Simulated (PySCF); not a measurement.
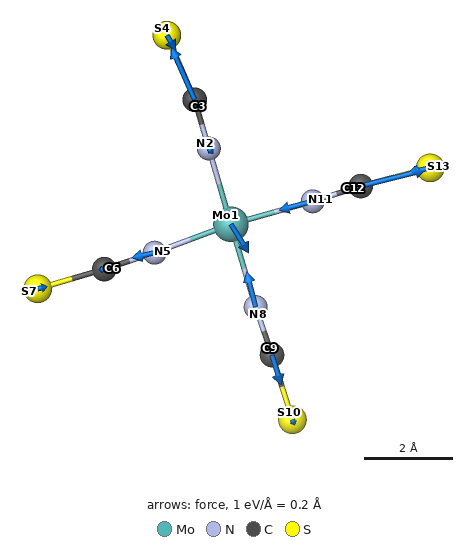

Starting geometry of MoC4N4S4 with the computed forces as blue arrows. Style: ball-and-stick. Shown face on.

The start comes from GFN2-xTB. Its atoms were then displaced at random by about 0.03 Å.

Theory: PySCF, PBE0-D3(BJ)/def2-SVP geometry optimisation, gas phase. 

**What follows when this structure is relaxed?**

It isn't relaxed: the largest force vector, on C12, is 7.73 eV/Å. The final displacements follow the starting forces only in part (cosine between the two patterns 0.44). The largest moves after the best rigid fit, 0.11 Å, are those of C3 and S4. By element the largest moves are S 0.11 Å, C 0.11 Å, Mo 0.08 Å, N 0.08 Å. Some distances before and after: Mo1–N2 1.824 → 1.950 Å, Mo1–N5 1.863 → 1.950 Å, C12–S13 1.642 → 1.567 Å, N11–C12 1.155 → 1.206 Å. Bond angles that change, for instance: N2–C3–S4 172.6° → 179.8°, N5–Mo1–N11 174.4° → 179.3°, N8–C9–S10 175.1° → 179.9°. Over 10 geometry steps the energy falls by 81.7 kJ/mol. Cost: 20 min on 1 thread of Intel(R) Xeon(R) Processor @ 2.50GHz (shared host).
